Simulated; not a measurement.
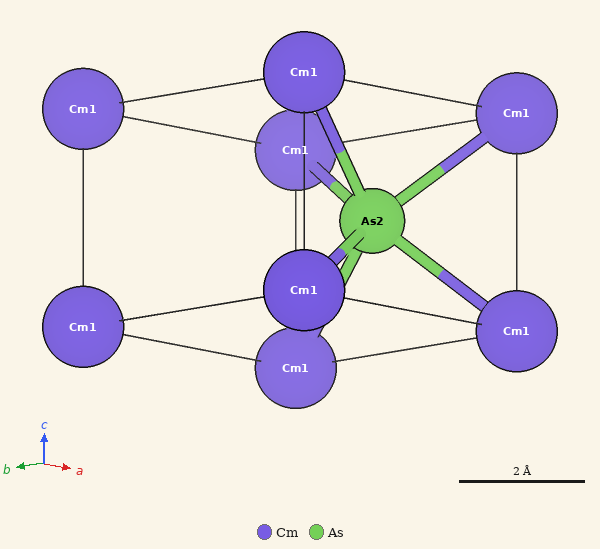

Figure 1. The input geometry (ball-and-stick view of the cell of the calculation, seen at an oblique angle; atoms are numbered from 1 in the order of the input).

# Run report: CmAs, geometry relaxation (part 1 of 2)

The run: geometry relaxation of CmAs (2 atoms in the cell). Method and program: DFT LDA, scalar-relativistic, plane waves, PAW, spin-polarised.

The structure was built on a prototype by a generator; it need not be a known phase. It belongs to a series of runs on one base structure; here: volume × 1.040. Figures and captions count atoms from 1; the log counts them from 0 in places.

Input:
```yaml
crystal:
  lattice:
    - [4.0083798751, 0.0, 0.0]
    - [-2.0041899376, 3.4713587999, 0.0]
    - [0.0, 0.0, 3.6692545344]
  atoms:
    - { symbol: Cm, position: [0.0, 0.0, 0.0], spin: 7.31 }
    - { symbol: As, position: [0.6666666667, 0.3333333333, 0.5] }
basis:
  ecutwfc: 420
  ecutrho_ratio: 4
kpoints:
  mp_grid: { grid: [10, 10, 8] }
hamiltonian:
  xc: lda
scf:
  occupations: { method: gaussian, width: 0.05 }
output:
  forces: true
  stress: true
  eigenvalues: true
  populations: true
  write_density: true
  write_potential: true
  elf: true
  volumetric_format: npy
magnetization:
  spin_polarized: true
relax:
  f_tol: 0.01
  max_steps: 40
  cell: { stress_tol: 0.1, fix: [volume] }
```

Machine: 4 threads of Arm Neoverse N1, 54 GiB of memory available, shared host.

Launched with:
```bash
dft run input.yaml --threads 4 --pin off --max-ram 4096MiB --backend cpu --events-out ev --progress --plain --runs-dir out
```

What the program printed:
```
Cm: projections on atomic orbitals take those of the free atom [Xe 4f14 5d10] 5f7 6s2 6p6 6d1 7s2, of charge +0.00 (hamiltonian.pseudopotentials.projection_atoms); the dataset's partial waves leave at most 1.5e-4 of an orbital's norm unspanned inside its sphere
Engine: dft, aarch64-unknown-linux-gnu
Pseudopotentials: kind: paw
Pseudopotential: Cm, paw, valence charge 18, recommended cutoff 420 eV (normal), Cm.paw
Pseudopotential: As, paw, valence charge 15, recommended cutoff 420 eV (normal), As.paw
Functional definition: SPW92
  exchange = slater_x
  correlation = pw_c
Crystal: 2 atoms, lattice volume = 51.056 Å³
Basis set: ecut = 420 eV, 997 PW (Γ)
Bands: 25, of which v1, the nominal top of the filled ones, is band 17 counted from 1 (16 counted from 0)
Symmetry: 12 space group operations
Space group: P-6m2 (ITA 187), of the structure as read, at distance tolerance 3.7e-5 Å
Magnetic group: BNS 187.209 (UNI 1439), of the structure as read, at distance tolerance 3.7e-5 Å
k-points: 70 of 800 (time reversal used)
Non-local potential: Cm, projectors of the file, l = 0: 3, l = 1: 2, l = 2: 2, l = 3: 3
Non-local potential: As, projectors of the file, l = 0: 2, l = 1: 2, l = 2: 3, l = 3: 1
PAW form: soft (Blöchl's): semilocal exchange-correlation on the pseudo side does not see the compensation charge
PAW frozen core: Cm, regenerated for the run's functional, and the local potential with it (the file was generated under x = pbe(κ = 0.804, μ = 0.2195149727645171), c = pbe(β = 0.06672455060314922))
PAW frozen core: As, regenerated for the run's functional, and the local potential with it (the file was generated under x = pbe(κ = 0.804, μ = 0.2195149727645171), c = pbe(β = 0.06672455060314922))
PAW one-centre angular grid: Cm, 590 points (default); XC on 64 Gauss nodes
PAW one-centre angular grid: As, 590 points (default); XC on 64 Gauss nodes
Initial density: superposition of atomic densities (chi_scale 0.1, normalization cell, long waves kept (reshape's long-wave potential 0.00 eV rms))
Starting moments: Σ|m| = 7.31 μB on 1 of 2 sites
Initial wavefunctions: pseudopotential atomic-orbital guess
Functional: x = slater, c = lda
SCF iter   1: F=—  HF=-20557.860966 eV  |F-HF|=—  |Δ(HF+E_count)|=         —  Δρ=2.46e-2 (↑2.46e-2 ↓2.39e-2)  dr2=1.74e0  dr2_m=1.43e-2  M=7.008 μB ∫|m|=7.100 μB  β_m=0.30  ethr=3.10e-3  ⟨swp⟩=5.9  Hψ=13031  notcnv=0
Mixer restart at iter 1: flushing history
preconditioner: auto → Kerker (q_TF=auto, 2.537 Å⁻¹)  [metal: Δε(μ)=0.035 eV  Ē_g=11.276 eV  σ=0.050 eV  W_gap=0.37  n_scr=20 (ndim 8)  ℏωp=23.8 eV  f_vac=0.000  D(μ)=0.25/eV (n_scr^D=0)]
spin=Collinear: Kerker preconditioning applied to the charge; magnetization (m = ρ↑ − ρ↓) channel mixes plain (no charge-response kernel on spin).
SCF iter   2: F=—  HF=-20557.630234 eV  |F-HF|=—  |Δ(HF+E_count)|=   2.31e-1  Δρ=1.78e-2 (↑1.64e-2 ↓1.78e-2)  dr2=8.46e-1  dr2_m=7.43e-3  M=7.004 μB ∫|m|=7.090 μB  β_m=0.55  ethr=3.10e-3  ⟨swp⟩=2.0  Hψ=5499  notcnv=0  defer=308
SCF iter   3: F=—  HF=-20557.402513 eV  |F-HF|=—  |Δ(HF+E_count)|=   2.28e-1  Δρ=5.79e-3 (↑5.54e-3 ↓5.79e-3)  dr2=8.64e-2  dr2_m=1.01e-3  M=7.000 μB ∫|m|=7.077 μB  β_m=0.68  ethr=2.56e-3  ⟨swp⟩=2.2  Hψ=5398  notcnv=0  defer=308
SCF iter   4: F=—  HF=-20557.374074 eV  |F-HF|=—  |Δ(HF+E_count)|=   2.84e-2  Δρ=2.32e-3 (↑1.63e-3 ↓2.32e-3)  dr2=1.31e-2  dr2_m=2.19e-4  M=7.000 μB ∫|m|=7.084 μB  β_m=0.84  ethr=2.62e-4  ⟨swp⟩=2.4  Hψ=5933  notcnv=0  defer=309
SCF iter   5: F=—  HF=-20557.378227 eV  |F-HF|=—  |Δ(HF+E_count)|=   4.15e-3  Δρ=1.22e-3 (↑9.67e-4 ↓1.22e-3)  dr2=3.38e-3  dr2_m=2.37e-5  M=7.000 μB ∫|m|=7.097 μB  β_m=0.86  ethr=3.98e-5  ⟨swp⟩=2.7  Hψ=5369  notcnv=0  defer=309
SCF iter   6: F=—  HF=-20557.378596 eV  |F-HF|=—  |Δ(HF+E_count)|=   3.69e-4  Δρ=4.84e-4 (↑4.84e-4 ↓2.84e-4)  dr2=1.86e-4  dr2_m=3.18e-5  M=7.000 μB ∫|m|=7.107 μB  β_m=0.93  ethr=1.02e-5  ⟨swp⟩=2.0  Hψ=6580  notcnv=0  defer=309
SCF iter   7: F=—  HF=-20557.378562 eV  |F-HF|=—  |Δ(HF+E_count)|=   3.50e-5  Δρ=1.64e-4 (↑1.64e-4 ↓1.46e-4)  dr2=6.04e-5  dr2_m=1.22e-7  M=7.000 μB ∫|m|=7.107 μB  β_m=0.97  ethr=5.63e-7  ⟨swp⟩=2.0  Hψ=5671  notcnv=0  defer=309
SCF iter   8: F=—  HF=-20557.378568 eV  |F-HF|=—  |Δ(HF+E_count)|=   6.30e-6  Δρ=5.47e-5 (↑3.97e-5 ↓5.47e-5)  dr2=2.63e-6  dr2_m=5.86e-7  M=7.000 μB ∫|m|=7.107 μB  β_m=0.98  ethr=1.83e-7  ⟨swp⟩=2.0  Hψ=5658  notcnv=0  defer=309
SCF iter   9: F=—  HF=-20557.378568 eV  |F-HF|=—  |Δ(HF+E_count)|=   1.56e-7  Δρ=1.30e-5 (↑1.30e-5 ↓1.26e-5)  dr2=2.64e-7  dr2_m=2.84e-8  M=7.000 μB ∫|m|=7.107 μB  β_m=0.99  ethr=7.98e-9  ⟨swp⟩=2.1  Hψ=5674  notcnv=0  defer=309
SCF iter  10: F=—  HF=-20557.378568 eV  |F-HF|=—  |Δ(HF+E_count)|=   7.74e-8  Δρ=3.39e-6 (↑3.39e-6 ↓3.33e-6)  dr2=2.59e-8  dr2_m=2.02e-10  M=7.000 μB ∫|m|=7.107 μB  β_m=1.00  ethr=8.01e-10  ⟨swp⟩=2.2  Hψ=5552  notcnv=0  defer=309
SCF iter  11: F=-20557.378568 eV  HF=-20557.378568 eV  |F-HF|=4.07e-10  |Δ(HF+E_count)|=   6.38e-9  Δρ=6.70e-7 (↑5.71e-7 ↓6.70e-7)  dr2=9.35e-10  dr2_m=5.09e-11  M=7.000 μB ∫|m|=7.107 μB  ethr=7.84e-11  ⟨swp⟩=10.5  Hψ=21464  notcnv=0
SCF 1 converged in 11 iterations: F = -20557.378568 eV  dr2 = 9.35e-10
  greatest PAW one-centre occupation: 0.999 electrons in one spin orbital (limit 2), on the As atom at site 1 (counted from 0), in its partial waves of l = 2
relax step   1: F+E_penalty+E_count = -20557.37856778 eV  Δ(F+E_penalty+E_count) = +0.000e0 eV  max|allowed force component| = 2.313e-18 eV/Å  Δτ_max = 0.0000 Å  P = -2.738 GPa  Ω = 51.056 Å³  fix = [volume]  reactions: volume -2.738 GPa  (11 SCF iters, dr2 threshold 1.00e-7 eV, accepted)
Initial density: handed on by an earlier stage of this run
Starting moments: Σ|m| = 7.31 μB on 1 of 2 sites; this step starts from the density that it was given
Initial wavefunctions: those handed on with the density
iter 1 solved again at ethr=8.43e-8 eV; its pass at ethr=3.10e-3 eV (dr2=2.78e-5 eV) is discarded
SCF iter   1: F=—  HF=-20557.378548 eV  |F-HF|=—  |Δ(HF+E_count)|=         —  Δρ=4.56e-4 (↑4.33e-4 ↓4.56e-4)  dr2=4.89e-5  dr2_m=8.12e-5  M=7.000 μB ∫|m|=7.107 μB  β_m=0.65  ethr=8.43e-8  ⟨swp⟩=3.0  Hψ=19271  notcnv=0
preconditioner: auto → Kerker (q_TF=auto, 2.537 Å⁻¹)  [metal: Δε(μ)=0.063 eV  Ē_g=11.174 eV  σ=0.050 eV  W_gap=0.48  n_scr=20 (ndim 8)  ℏωp=23.8 eV  f_vac=0.002  D(μ)=0.23/eV (n_scr^D=0)]
spin=Collinear: Kerker preconditioning applied to the charge; magnetization (m = ρ↑ − ρ↓) channel mixes plain (no charge-response kernel on spin).
SCF iter   2: F=—  HF=-20557.378576 eV  |F-HF|=—  |Δ(HF+E_count)|=   2.80e-5  Δρ=1.87e-4 (↑1.68e-4 ↓1.87e-4)  dr2=1.21e-5  dr2_m=1.23e-5  M=7.000 μB ∫|m|=7.107 μB  β_m=0.65  ethr=8.43e-8  ⟨swp⟩=2.2  Hψ=5187  notcnv=0
SCF iter   3: F=—  HF=-20557.378579 eV  |F-HF|=—  |Δ(HF+E_count)|=   3.10e-6  Δρ=1.57e-5 (↑1.34e-5 ↓1.57e-5)  dr2=5.74e-7  dr2_m=1.68e-8  M=7.000 μB ∫|m|=7.107 μB  β_m=0.76  ethr=3.68e-8  ⟨swp⟩=2.0  Hψ=5340  notcnv=0
SCF iter   4: F=—  HF=-20557.378579 eV  |F-HF|=—  |Δ(HF+E_count)|=   2.76e-8  Δρ=1.17e-5 (↑7.15e-6 ↓1.17e-5)  dr2=2.58e-7  dr2_m=5.19e-9  M=7.000 μB ∫|m|=7.107 μB  β_m=0.73  ethr=1.74e-9  ⟨swp⟩=2.0  Hψ=5594  notcnv=0
SCF iter   5: F=-20557.378579 eV  HF=-20557.378579 eV  |F-HF|=2.19e-8  |Δ(HF+E_count)|=   7.45e-8  Δρ=4.57e-6 (↑2.14e-6 ↓4.57e-6)  dr2=3.27e-8  dr2_m=1.36e-9  M=7.000 μB ∫|m|=7.107 μB  ethr=4.60e-10  ⟨swp⟩=7.9  Hψ=19732  notcnv=0
SCF 2 converged in 5 iterations: F = -20557.378579 eV  dr2 = 3.27e-8
relax step   2: F+E_penalty+E_count = -20557.37857877 eV  Δ(F+E_penalty+E_count) = -1.099e-5 eV  max|allowed force component| = 3.469e-18 eV/Å  Δτ_max = 0.0000 Å  P = -2.656 GPa  Ω = 51.056 Å³  energy of the carried Pulay correction = -2.929e-7 eV  fix = [volume]  reactions: volume -2.656 GPa  (5 SCF iters, dr2 threshold 1.52e-7 eV, accepted)
iter 1 solved again at ethr=2.11e-8 eV; its pass at ethr=3.10e-3 eV (dr2=6.96e-6 eV) is discarded
SCF iter   1: F=—  HF=-20557.378687 eV  |F-HF|=—  |Δ(HF+E_count)|=         —  Δρ=2.21e-4 (↑2.10e-4 ↓2.21e-4)  dr2=1.16e-5  dr2_m=1.89e-5  M=7.000 μB ∫|m|=7.107 μB  β_m=0.65  ethr=2.11e-8  ⟨swp⟩=3.0  Hψ=18765  notcnv=0
preconditioner: auto → Kerker (q_TF=auto, 2.537 Å⁻¹)  [metal: Δε(μ)=0.072 eV  Ē_g=11.176 eV  σ=0.050 eV  W_gap=0.48  n_scr=20 (ndim 8)  ℏωp=23.8 eV  f_vac=0.001  D(μ)=0.19/eV (n_scr^D=0)]
spin=Collinear: Kerker preconditioning applied to the charge; magnetization (m = ρ↑ − ρ↓) channel mixes plain (no charge-response kernel on spin).
SCF iter   2: F=—  HF=-20557.378694 eV  |F-HF|=—  |Δ(HF+E_count)|=   6.52e-6  Δρ=9.05e-5 (↑8.17e-5 ↓9.05e-5)  dr2=2.82e-6  dr2_m=2.88e-6  M=7.000 μB ∫|m|=7.107 μB  β_m=0.65  ethr=2.11e-8  ⟨swp⟩=2.3  Hψ=5009  notcnv=0
SCF iter   3: F=—  HF=-20557.378694 eV  |F-HF|=—  |Δ(HF+E_count)|=   7.40e-7  Δρ=7.36e-6 (↑6.79e-6 ↓7.36e-6)  dr2=1.27e-7  dr2_m=3.67e-9  M=7.000 μB ∫|m|=7.107 μB  β_m=0.72  ethr=8.55e-9  ⟨swp⟩=2.0  Hψ=5350  notcnv=0
SCF iter   4: F=-20557.378694 eV  HF=-20557.378694 eV  |F-HF|=2.95e-8  |Δ(HF+E_count)|=   1.35e-8  Δρ=4.11e-6 (↑3.81e-6 ↓4.11e-6)  dr2=4.06e-8  dr2_m=8.72e-10  M=7.000 μB ∫|m|=7.107 μB  ethr=3.83e-10  ⟨swp⟩=5.7  Hψ=19302  notcnv=0
SCF 3 converged in 4 iterations: F = -20557.378694 eV  dr2 = 4.06e-8
relax step   3: F+E_penalty+E_count = -20557.37869438 eV  Δ(F+E_penalty+E_count) = -1.156e-4 eV  max|allowed force component| = 6.939e-18 eV/Å  Δτ_max = 0.0000 Å  P = -2.695 GPa  Ω = 51.056 Å³  energy of the carried Pulay correction = -1.516e-7 eV  fix = [volume]  reactions: volume -2.695 GPa  (4 SCF iters, dr2 threshold 1.32e-7 eV, accepted)
Initial wavefunctions: pseudopotential atomic-orbital guess (no wavefunctions were taken with the density)
iter 1 solved again at ethr=7.87e-8 eV; its pass at ethr=3.10e-3 eV (dr2=2.60e-5 eV) is discarded
SCF iter   1: F=—  HF=-20557.378691 eV  |F-HF|=—  |Δ(HF+E_count)|=         —  Δρ=4.17e-6 (↑4.17e-6 ↓4.01e-6)  dr2=3.16e-8  dr2_m=2.28e-9  M=7.000 μB ∫|m|=7.107 μB  β_m=0.65  ethr=7.87e-8  ⟨swp⟩=3.0  Hψ=22972  notcnv=0
preconditioner: auto → Kerker (q_TF=auto, 2.537 Å⁻¹)  [metal: Δε(μ)=0.072 eV  Ē_g=11.176 eV  σ=0.050 eV  W_gap=0.48  n_scr=20 (ndim 8)  ℏωp=23.8 eV  f_vac=0.002  D(μ)=0.19/eV (n_scr^D=0)]
spin=Collinear: Kerker preconditioning applied to the charge; magnetization (m = ρ↑ − ρ↓) channel mixes plain (no charge-response kernel on spin).
SCF iter   2: F=—  HF=-20557.378692 eV  |F-HF|=—  |Δ(HF+E_count)|=   3.58e-7  Δρ=2.21e-6 (↑1.70e-6 ↓2.21e-6)  dr2=1.01e-8  dr2_m=4.65e-10  M=7.000 μB ∫|m|=7.107 μB  β_m=0.57  ethr=9.57e-11  ⟨swp⟩=2.2  Hψ=5731  notcnv=0
SCF iter   3: F=—  HF=-20557.378692 eV  |F-HF|=—  |Δ(HF+E_count)|=   1.46e-9  Δρ=1.16e-6 (↑8.25e-7 ↓1.16e-6)  dr2=3.56e-9  dr2_m=7.07e-11  M=7.000 μB ∫|m|=7.107 μB  β_m=0.66  ethr=3.06e-11  ⟨swp⟩=2.1  Hψ=5618  notcnv=0
SCF iter   4: F=—  HF=-20557.378692 eV  |F-HF|=—  |Δ(HF+E_count)|=  9.13e-10  Δρ=3.36e-7 (↑3.36e-7 ↓2.91e-7)  dr2=2.29e-10  dr2_m=1.33e-11  M=7.000 μB ∫|m|=7.107 μB  β_m=0.83  ethr=1.08e-11  ⟨swp⟩=2.2  Hψ=4822  notcnv=0
SCF iter   5: F=-20557.378692 eV  HF=-20557.378692 eV  |F-HF|=4.73e-11  |Δ(HF+E_count)|=  7.28e-12  Δρ=1.68e-7 (↑1.68e-7 ↓1.67e-7)  dr2=5.53e-11  dr2_m=5.72e-13  M=7.000 μB ∫|m|=7.107 μB  ethr=1.00e-12  ⟨swp⟩=4.0  Hψ=14728  notcnv=0
SCF 4 converged in 5 iterations: F = -20557.378692 eV  dr2 = 5.53e-11
relax step   4: F+E_penalty+E_count = -20557.37869183 eV  Δ(F+E_penalty+E_count) = +2.545e-6 eV  max|allowed force component| = 6.939e-18 eV/Å  Δτ_max = 0.0000 Å  P = -2.695 GPa  Ω = 51.056 Å³  fix = [volume]  reactions: volume -2.695 GPa  stress off target by 4.45e-3 GPa on what of the cell is left free  SCF on the basis re-selected at this cell (its energy is not comparable with the rows above)  (5 SCF iters)
```

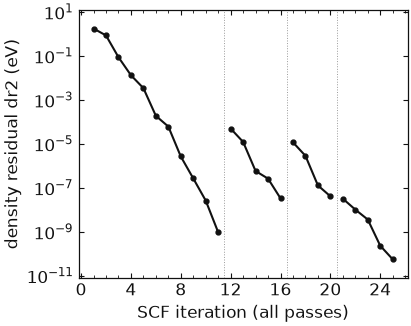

Figure 2. Convergence of the self-consistent field: density residual dr2 against the SCF iteration. The dotted lines part the SCF passes of the relaxation: geometry steps, rejected trials and re-solves on a re-selected basis. The passes take 11, 5, 4 and 5 iterations.

Time and hardware: the LDA fixed-volume relaxation behind this (2 atoms in its input) took 37 s of wall time on 4 threads of Arm Neoverse N1. The machine was shared with other jobs. The program was a development build.
